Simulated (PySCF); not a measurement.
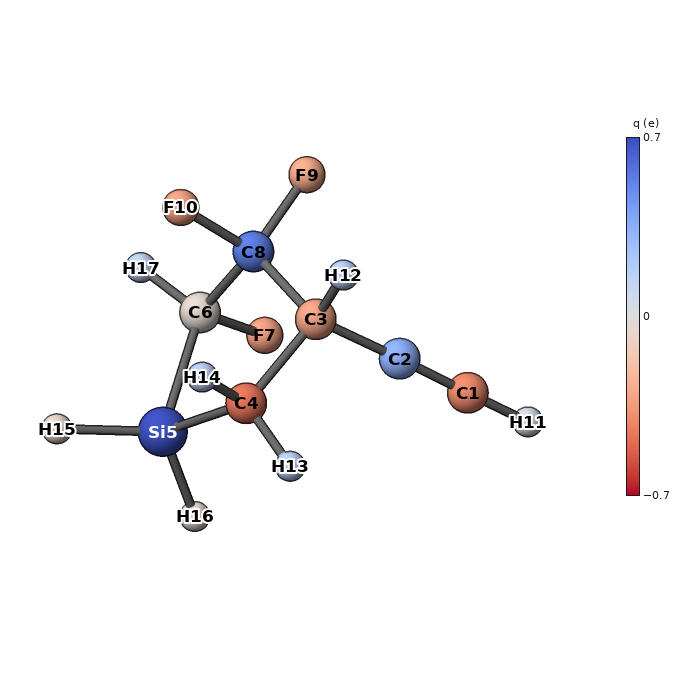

Atoms are coloured by their Mulliken charges. The computed structure is the end point of a GFN2-xTB optimisation. No frequency run is at hand to confirm it as a minimum. Method: PBE0/pcSseg-1, gas phase (PySCF 2.14.0).

List the Mulliken charges.

```tsv
atom	value (e)
C1	−0.39
C2	0.34
C3	−0.30
C4	−0.46
Si5	0.67
C6	−0.04
F7	−0.32
C8	0.53
F9	−0.28
F10	−0.30
H11	0.04
H12	0.17
H13	0.16
H14	0.16
H15	−0.07
H16	−0.05
H17	0.13
```

Mulliken values depend strongly on the basis set and can even reverse the polarity of a bond. The geometry is semi-empirical. Around Si such bond lengths and angles can be off by a tenth of an ångström or more and by several degrees, and values that hang on the shape move with them.

Timing: the PBE0/pcSseg-1 NMR shielding run behind this (17 atoms in its input) needed 45 s of wall time on one thread of Arm Neoverse V1, with a peak memory of 0.94 GiB. The host was shared with other jobs.
